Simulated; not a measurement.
Below: the transmission against energy of Al wire along [100], 5 atoms a period, Mn in place of one Al.

Computed with an electronic-structure code: DFT PBE, plane waves, PAW; transmission of a junction in a wire. Run with cutoff 350 eV, 1×1×4 k-mesh, Fermi-Dirac occupations, smearing width 0.05 eV, collinear spin, defect Mn in place of one Al, PAW set soft 2, starting moments on Mn, summing to 2.11 μB. The run is spin-polarised, with a total moment of 2.55 μB a cell (absolute 4.25). The program's warnings: cutoff below recommended and xc potential rough in thin density. The program calls the step of the lead's Hamiltonian too large. The largest term of its error estimate for the conductance is 120 %.

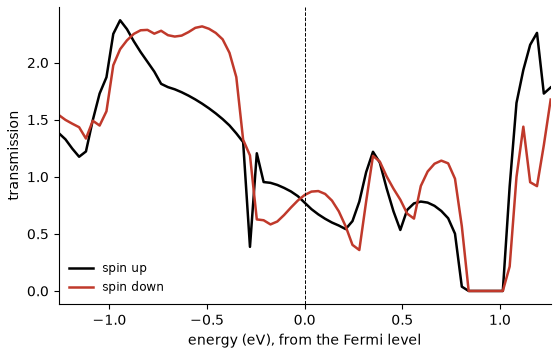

Transmission against energy.

Q: What does this show?

Each channel passes at most one electron wave, so a value between whole numbers means that at least one channel is partly reflected. At the Fermi level the transmission is 0.773 (spin up) and 0.841 (spin down).

Transmission against energy, zero at the Fermi level:

```tsv
energy (eV)	spin up	spin down
-1.190	1.25	1.47
-1.085	1.50	1.49
-1.015	1.87	1.57
-0.945	2.37	2.12
-0.910	2.29	2.19
-0.805	2.01	2.29
-0.700	1.79	2.24
-0.595	1.71	2.27
-0.525	1.64	2.32
-0.490	1.60	2.30
-0.385	1.45	2.09
-0.315	1.30	1.32
-0.245	1.21	0.627
-0.210	0.954	0.619
-0.105	0.902	0.666
0.000	0.773	0.841
0.105	0.632	0.850
0.210	0.542	0.567
0.315	1.04	0.784
0.350	1.22	1.18
0.385	1.12	1.13
0.490	0.534	0.800
0.595	0.783	0.920
0.700	0.700	1.14
0.805	0.0377	0.567
0.910	0	0
1.015	0	0
1.085	1.65	0.999
1.120	1.94	1.44
1.190	2.26	0.918
```

Cost of the run (SCF, transmission and DOS, PBE, spin-polarised, MnAl34, 35 atoms, k-mesh 1×1×4, cutoff 350 eV): 6.9 min of wall time on 4 threads of Arm Neoverse V1, shared host.

[Logs are printed without paths, hosts, clocks, repeated set-up lines and the standing remarks that a program may print on its own settings, such as how far it seeks lower states.]

[Hosts, paths, dates, database ids (printed as entryN), source tags and the programs' standing remarks are cut or masked in the printed files.]
